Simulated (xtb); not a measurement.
Run report: Si2H4Br2, energy and gradient calculation

System: Si2H4Br2, SMILES Br[SiH2][SiH2]Br.
Method: GFN0-xTB (xtb 6.7.1).

The geometry comes from this level: GFN2-xTB.

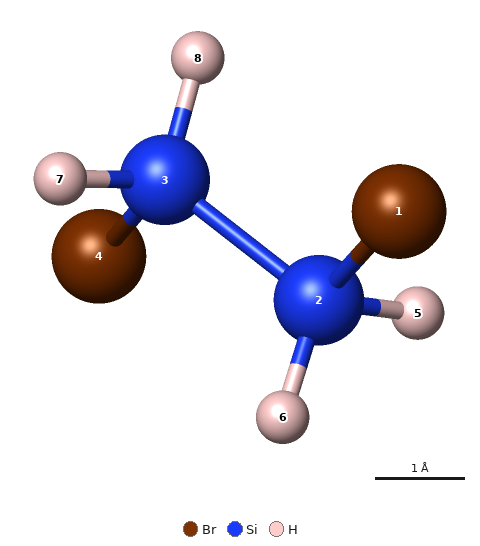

The structure (ball-and-stick view, seen at a tilt; atoms are numbered from 1 in the order of the input). Bond lengths as drawn: Br–Si 2.23 to 2.24 Å, H–Si 1.46 Å and Si–Si 2.31 Å.

### Input (struc.xyz)
```
8

Br    -1.66765     0.40953     2.20709
Si    -0.39494     0.98460     0.46187
Si     0.41599    -0.98091    -0.44655
Br     1.47884    -0.42964    -2.33301
H     -1.28411     1.75425    -0.40145
H      0.62328     1.86533     1.02456
H      1.42663    -1.66214     0.35580
H     -0.59804    -1.94103    -0.86831
```

Hardware: 1 thread of Intel Xeon (Granite Rapids), 192 GiB of memory available, shared host.

Command:
```bash
xtb struc.xyz --grad --gfn0 > struc.out 2> xtb.err
```

### What the program printed
```
* xtb version 6.7.1
   ID    Z sym.   atoms
    1   35 Br     1, 4
    2   14 Si     2, 3
    3    1 H      5-8

           -------------------------------------------------
          |                Calculation Setup                |
           -------------------------------------------------

          program call               : xtb struc.xyz --grad --gfn0
          coordinate file            : struc.xyz
          omp threads                :                     1

########################################################################
[WARNING] Please study the warnings concerning your input carefully
-1- prog_main_parseArguments: The use of '--gfn0' is discouraged, please use '--gfn 0' next time
########################################################################

           -------------------------------------------------
          |                 G F N 0 - x T B                 |
           -------------------------------------------------

      * Hamiltonian:
        H0-scaling (s, p, d)           2.000000    2.486800    2.270000
        zeta-weighting                 1.000000
      * Dispersion:
        s8                             2.850000
        a1                             0.800000
        a2                             4.600000
        s9                             0.000000
      * Repulsion:
        kExp                           1.500000
        rExp                           1.000000
      * Coulomb:
        alpha                          0.000000
        third order                    atomic
        anisotropic                    false
      * Polar bond correction:
        rad-shift                      0.053700
        strength                      -0.012900
        en-exp                         3.484700
        en-scale                       0.509700

          ...................................................
          :                      SETUP                      :
          :.................................................:
          :  # basis functions                  48          :
          :  # atomic orbitals                  44          :
          :  # shells                           20          :
          :  # electrons                        26          :
          :  electronic temp.          300.0000000     K    :
          :  accuracy                    1.0000000          :
          :  -> integral cutoff          0.2500000E+02      :
          :  -> integral neglect         0.1000000E-07      :
          ...................................................
  Checking positiv definite overlap ...  done.

         #    Occupation            Energy/Eh            Energy/eV
      -------------------------------------------------------------
         1        2.0000           -0.7324933             -19.9322
       ...           ...                  ...                  ...
         7        2.0000           -0.4436257             -12.0717
         8        2.0000           -0.4423649             -12.0374
         9        2.0000           -0.4291954             -11.6790
        10        2.0000           -0.4289822             -11.6732
        11        2.0000           -0.4279798             -11.6459
        12        2.0000           -0.4270094             -11.6195
        13        2.0000           -0.3806734             -10.3587 (HOMO)
        14                         -0.2642471              -7.1905 (LUMO)
        15                         -0.2524244              -6.8688
        16                         -0.2389884              -6.5032
        17                         -0.2366886              -6.4406
        18                         -0.1980472              -5.3891
       ...                                ...                  ...
        44                          1.4363437              39.0849
      -------------------------------------------------------------
                  HL-Gap            0.1164263 Eh            3.1681 eV
             Fermi-level            0.0000000 Eh            0.0000 eV

 EHT (total)                   0 d,  0 h,  0 min,  0.004 sec
 EHT setup                      ...        0 min,  0.000 sec (  1.667%)
 Coordination number            ...        0 min,  0.000 sec (  0.820%)
 EEQ model density              ...        0 min,  0.000 sec (  0.691%)
 D4 Dispersion                  ...        0 min,  0.000 sec (  2.341%)
 Integral evaluation            ...        0 min,  0.001 sec ( 31.926%)
 Cholesky factorization         ...        0 min,  0.000 sec (  1.256%)
 Zeroth order Hamiltonian       ...        0 min,  0.000 sec (  9.252%)
 Gradient calculation           ...        0 min,  0.002 sec ( 48.984%)

         :::::::::::::::::::::::::::::::::::::::::::::::::::::
         ::                     SUMMARY                     ::
         :::::::::::::::::::::::::::::::::::::::::::::::::::::
         :: total energy             -13.234233730850 Eh    ::
         :: gradient norm              0.016228802330 Eh/a0 ::
         :: HOMO-LUMO gap              3.168121120246 eV    ::
         ::.................................................::
         :: H0 energy                -13.195993487911 Eh    ::
         :: repulsion energy           0.076015513008 Eh    ::
         :: electrostat energy        -0.111890987807 Eh    ::
         :: -> Gsolv                   0.000000000000 Eh    ::
         ::    -> Gsasa                0.000000000000 Eh    ::
         ::    -> Gshift               0.000000000000 Eh    ::
         :: dispersion energy         -0.002364768140 Eh    ::
         :: short-range corr.          0.000000000000 Eh    ::
         :: add. restraining           0.000000000000 Eh    ::
         :: total charge               0.000000000000 e     ::
         :::::::::::::::::::::::::::::::::::::::::::::::::::::

           -------------------------------------------------
          |                Property Printout                |
           -------------------------------------------------

    * Orbital Energies and Occupations

         #    Occupation            Energy/Eh            Energy/eV
      -------------------------------------------------------------
         1        2.0000           -0.7324933             -19.9322
         2        2.0000           -0.7319300             -19.9168
         3        2.0000           -0.6215863             -16.9142
         4        2.0000           -0.5780216             -15.7288
         5        2.0000           -0.4802614             -13.0686
         6        2.0000           -0.4738734             -12.8948
         7        2.0000           -0.4436257             -12.0717
         8        2.0000           -0.4423649             -12.0374
         9        2.0000           -0.4291954             -11.6790
        10        2.0000           -0.4289822             -11.6732
        11        2.0000           -0.4279798             -11.6459
        12        2.0000           -0.4270094             -11.6195
        13        2.0000           -0.3806734             -10.3587 (HOMO)
        14                         -0.2642471              -7.1905 (LUMO)
        15                         -0.2524244              -6.8688
        16                         -0.2389884              -6.5032
        17                         -0.2366886              -6.4406
        18                         -0.1980472              -5.3891
        19                         -0.1492574              -4.0615
        20                         -0.1171720              -3.1884
        21                         -0.1072719              -2.9190
        22                         -0.1072663              -2.9189
        23                         -0.0922997              -2.5116
        24                         -0.0877017              -2.3865
       ...                                ...                  ...
        44                          1.4363437              39.0849
      -------------------------------------------------------------
                  HL-Gap            0.1164263 Eh            3.1681 eV
             Fermi-level            0.0000000 Eh            0.0000 eV

     #   Z          covCN         q      C6AA      α(0)
     1  35 Br       0.830    -0.312   189.107    22.186
     2  14 Si       3.611     0.421   140.759    21.981
     3  14 Si       3.612     0.421   140.758    21.981
     4  35 Br       0.830    -0.312   189.107    22.186
     5   1 H        0.919    -0.053     4.167     3.193
     6   1 H        0.919    -0.055     4.229     3.216
     7   1 H        0.919    -0.055     4.224     3.214
     8   1 H        0.920    -0.053     4.166     3.192

 Mol. C6AA /au·bohr⁶  :       3512.535610
 Mol. C8AA /au·bohr⁸  :     199512.390300
 Mol. α(0) /au        :        101.149778

Wiberg/Mayer (AO) data.
largest (>0.10) Wiberg bond orders for each atom

 ---------------------------------------------------------------------------
     #   Z sym  total        # sym  WBO       # sym  WBO       # sym  WBO
 ---------------------------------------------------------------------------
     1  35 Br   1.234 --     2 Si   1.145
     2  14 Si   3.925 --     1 Br   1.145     3 Si   0.954     6 H    0.855
                             5 H    0.855
     3  14 Si   3.927 --     4 Br   1.146     2 Si   0.954     7 H    0.855
                             8 H    0.855
     4  35 Br   1.235 --     3 Si   1.146
     5   1 H    0.922 --     2 Si   0.855
     6   1 H    0.923 --     2 Si   0.855
     7   1 H    0.922 --     3 Si   0.855
     8   1 H    0.922 --     3 Si   0.855
 ---------------------------------------------------------------------------

Topologies differ in total number of bonds
Writing topology from bond orders to xtbtopo.mol

 dipole moment from electron density (au)
     X       Y       Z
   0.0646   0.0148   0.0479  total (Debye):    0.208

           -------------------------------------------------
          | TOTAL ENERGY              -13.234233730850 Eh   |
          | GRADIENT NORM               0.016228802330 Eh/α |
          | HOMO-LUMO GAP               3.168121120246 eV   |
           -------------------------------------------------

------------------------------------------------------------------------
------------------------------------------------------------------------
 total:
 *  cpu-time:     0 d,  0 h,  0 min,  0.015 sec
 * ratio c/w:     0.999 speedup
 SCF:
 *  cpu-time:     0 d,  0 h,  0 min,  0.005 sec
 * ratio c/w:     0.999 speedup
```

### Standard error
```
normal termination of xtb
```

### Summary

- outcome: converged
- electrons treated: 26
- total energy: −13.234234 hartree
- dispersion energy: −0.002365 hartree
- basis functions: 48
- largest force: 0.412 eV/Å
- HOMO: −10.36 eV
- LUMO: −7.19 eV
- dipole moment: 0.21 D
- peak memory: 0.069 GiB
